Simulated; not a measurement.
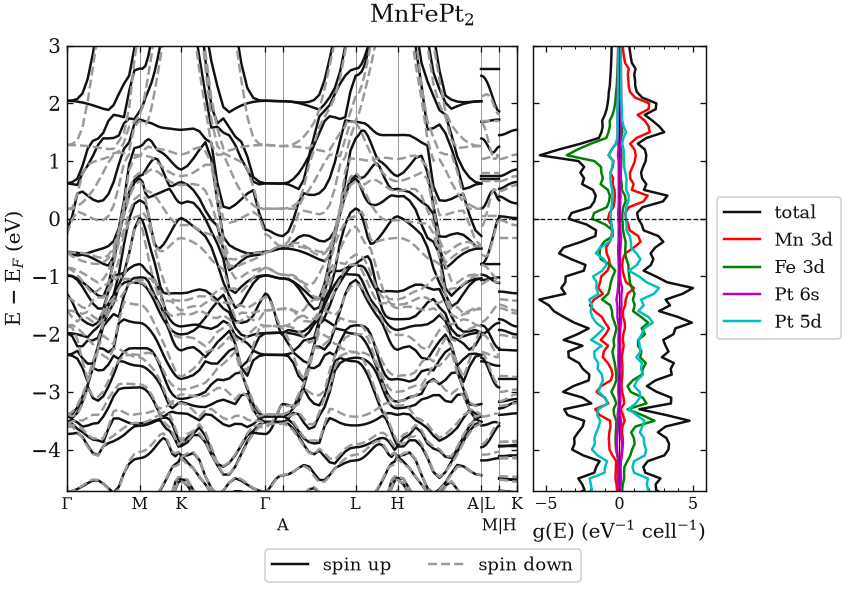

Band structure and density of states. Energies are counted from the Fermi level. The partial curves are projected on Löwdin-orthogonalised atomic shells. Spin-down states are drawn negative.

The material is MnFePt₂, space group P3m1, 4 atoms in the cell.

Level of theory: DFT PBE, scalar-relativistic, plane waves, PAW, spin-polarised, 18×18×6 k mesh, 420 eV cutoff.

Is there a gap at the Fermi level?

A metal: bands cross the Fermi level along this path.

Where is the centre of the Mn 3d band?

Over the range shown, the centre of the Mn 3d weight lies 0.7 eV below the Fermi level, and about 60 % of the shell is filled.

The structure is an invented one, so it need not be a known or stable phase. Spin-orbit coupling is left out, which matters for Pt.

Run time: the PBE single point behind this (4 atoms in its input) took 93 s (wall time) on 4 threads of Intel Xeon 6975P-C (Granite Rapids), with a peak memory of 3.3 GiB. The host was shared, so the time is rough. The program was a development build.
